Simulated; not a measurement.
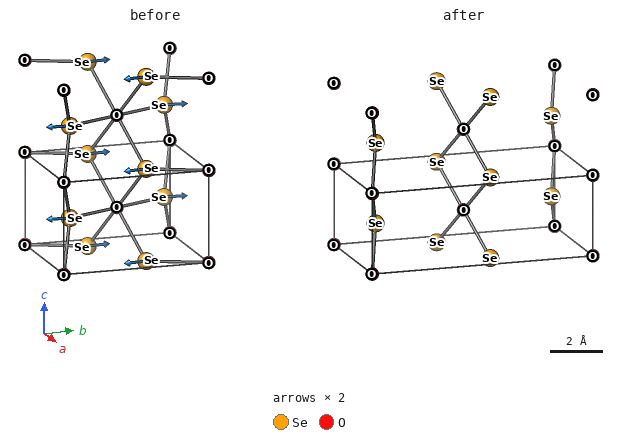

The structure of a crystal of Se2O (built on the marcasite_58 type) (coarse preliminary run) before (left) and after (right) a relaxation, at one scale. The blue arrows give the displacements (the part carried along by the change of the cell is left out), magnified 2 times.

The picture is a ball-and-stick view of the cell of the calculation, repeated 1 × 1 × 2 with one cell outlined, seen slightly off an axis.

Case: marcasite type (Pnnm, No. 58).

Computed with DFT PBE, scalar-relativistic, plane waves, PAW.

Input
```yaml
crystal:
  lattice:
    - [4.8966762523, 0.0, 0.0]
    - [0.0, 5.9763555771, 0.0]
    - [0.0, 0.0, 3.7308429241]
  atoms:
    - { symbol: Se, position: [0.2004, 0.3787, 0.0] }
    - { symbol: Se, position: [0.7996, 0.6213, 0.0] }
    - { symbol: Se, position: [0.7004, 0.1213, 0.5] }
    - { symbol: Se, position: [0.2996, 0.8787, 0.5] }
    - { symbol: O, position: [0.0, 0.0, 0.0] }
    - { symbol: O, position: [0.5, 0.5, 0.5] }
basis:
  ecutwfc: 420
kpoints:
  mp_grid: { grid: [4, 4, 6] }
hamiltonian:
  xc: pbe
scf:
  occupations: { method: gaussian, width: 0.1 }
  lower_state_search: "off"
output:
  forces: true
  stress: true
  eigenvalues: true
relax:
  adjacent_minimum: "off"
  f_tol: 0.04
  max_steps: 70
  cell: { stress_tol: 0.4 }
```

Command:
```bash
dft run input.yaml --threads 1 --pin off --max-ram 2560MiB --backend cpu --events-out ev --progress --plain --runs-dir out
```

Q: Describe what moved and what it gained.

A: Over 19 accepted moves (25 points after the start) the energy falls by 311 meV per atom. Largest force component: 1.6 eV/Å at the start, 0.0082 eV/Å at the end. The pressure goes from −2.00 to 0.07 GPa. The line search rejected the trial steps at points 2, 11 of the run. At 4 points the geometry stayed and the basis and grid were re-selected for the new cell (energy shift of 30.4 meV per atom at most each time). The largest moves relative to the cell, 0.49 Å, are those of Se1, Se2, Se3 and Se4. Se1 goes along +b. O stays in place. Cell: a 4.897 → 4.817 Å (−1.6 %), b 5.976 → 9.097 Å (+52.2 %), c 3.731 → 3.263 Å (−12.5 %). Volume +31.0 %. Near-neighbour distances that change, for instance: Se1–O5 2.467 → 4.035 Å, Se1–Se1 3.731 → 3.263 Å, Se1–Se2 2.440 → 2.220 Å, Se1–O6 2.481 → 2.293 Å. The space group stays Pnnm (No. 58). Cost: 2.8 min on 1 thread of Intel(R) Xeon(R) 6975P-C (Granite Rapids) (shared host), peak memory 0.53 GiB.
